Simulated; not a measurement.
## Electronic structure of Br2F4Ga2 in real space

```tsv
atom	x (Å)	y (Å)	z (Å)
Br	1.8800	-1.9080	-0.2593
Br	-1.6092	2.6482	2.8572
F	0.0965	-0.3374	2.2900
F	2.6930	0.9029	1.7756
F	-2.4249	-0.1613	0.8214
F	0.1722	1.0772	0.3066
Ga	1.5055	-0.1034	1.0132
Ga	-1.2364	0.8437	1.5839
```

Geometry: PBE0-D4/def2-SVP.

The calculation used an electronic-structure code, isolated molecule in a Gaussian basis; Kohn-Sham density functional theory, functional PBE0.

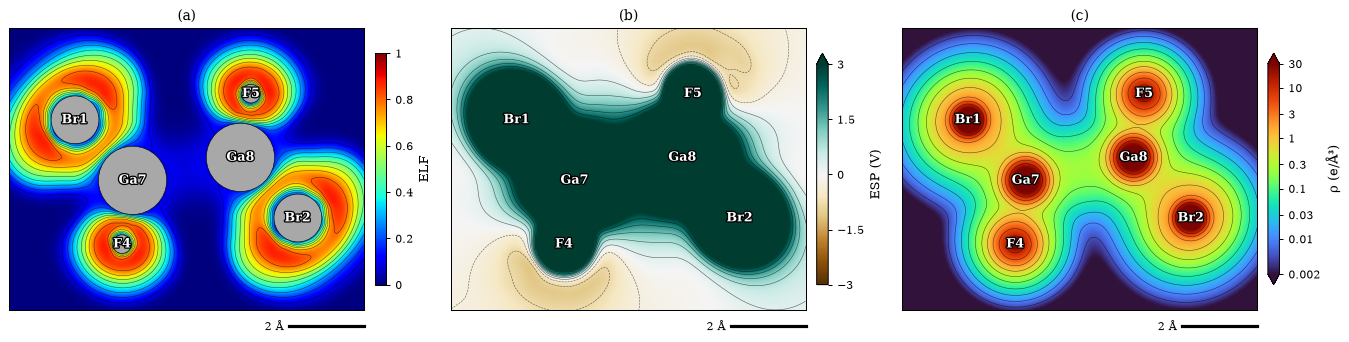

Figure 1. (a) ELF; (b) electrostatic potential; (c) total electron density on the plane of atoms Br1, Ga7 and F4. Grey discs cover the atomic cores in the ELF map.

Question: Read the bonding off the picture.

Answer:
- Atoms in the plane: Br, F and Ga.
- Ga–F (1.73 Å): ρ at the midpoint is about 0.88 e/Å³; the ELF peaks at about 0.80 in the valence shell of F, 0.5 Å from its nucleus, and is about 0.15 at the midpoint.
- Ga–Br (2.24 Å): ρ at the midpoint is about 0.7 e/Å³; the ELF peaks at about 0.75 in the valence shell of Br, 1.0 Å from its nucleus, and is about 0.65 at the midpoint.
- The ELF also peaks beside F4, Br2, Br1 and F5, away from the bonds: lone-pair regions.
- In this plane, outside the dense part of the molecule, the potential is most negative (−1.1 V) near F4 and F5.

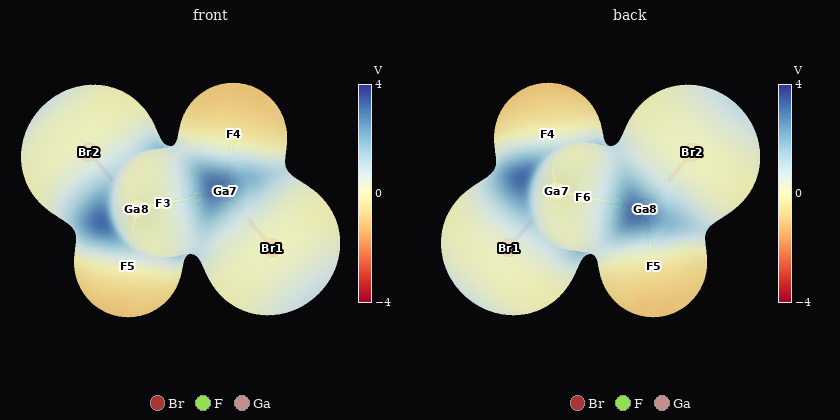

Figure 2. The molecular electrostatic potential painted on the density surface at 0.002 e/bohr³, seen from the front and from behind; red is negative and blue positive.

Question: Which sites attract a positive test charge, and which a negative one?

Answer: A positive charge is drawn to the negative regions and a negative charge to the positive ones. The most negative region (about −1.0 V, or −23 kcal/mol for a unit charge) lies over F4 and F5, the most positive (about +3.2 V, or +74 kcal/mol for a unit charge) over Ga7 and Ga8. Br1 shows a σ-hole: about +0.9 V, or +21 kcal/mol for a unit charge at the tip opposite its bond, against about +0.1 V on its flanks. Br2 shows a σ-hole: about +0.9 V, or +21 kcal/mol for a unit charge at the tip opposite its bond, against about +0.1 V on its flanks.

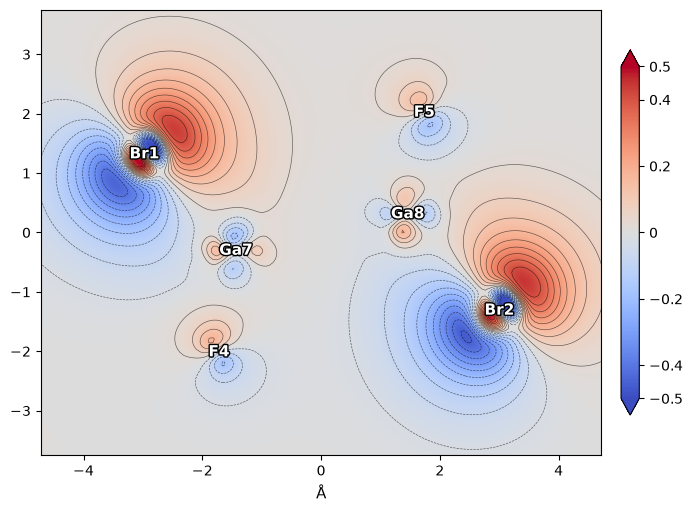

Figure 3. The HOMO on the plane of atoms Br1, Ga7 and F4 (values in Å⁻³ᐟ²; the overall sign is arbitrary).

Question: What is the character of this orbital?

Answer: By Hirshfeld shares it lies mainly on Br1 (about 45 %) and Br2 (about 45 %); it is ungerade (odd under inversion); largely a combination of lone pairs on Br1 and Br2. Its energy is −9.45 eV.

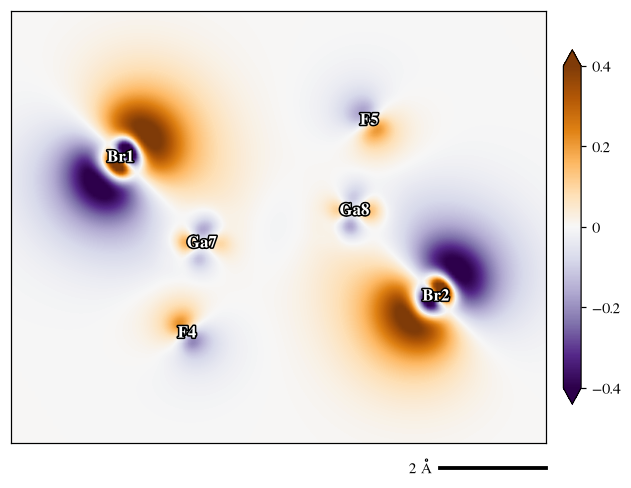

Figure 4. The HOMO−1 on the plane of atoms Br1, Ga7 and F4 (values in Å⁻³ᐟ²; the overall sign is arbitrary).

Question: Describe this orbital and give its energy.

Answer: It lies mainly on Br1 (about 45 %) and Br2 (about 45 %); it is gerade (even under inversion); largely a combination of lone pairs on Br1 and Br2. Its energy is −9.47 eV.

The run behind this (8 atoms in its input) took 14 s of wall time on 2 threads of Intel Xeon 6975P-C (Granite Rapids). Launch command: `dft run input.yaml --threads 2 --pin off --max-ram 6090MiB --events-out events.jsonl --progress --plain --runs-dir runs`. The host was shared, and the program was a development build.
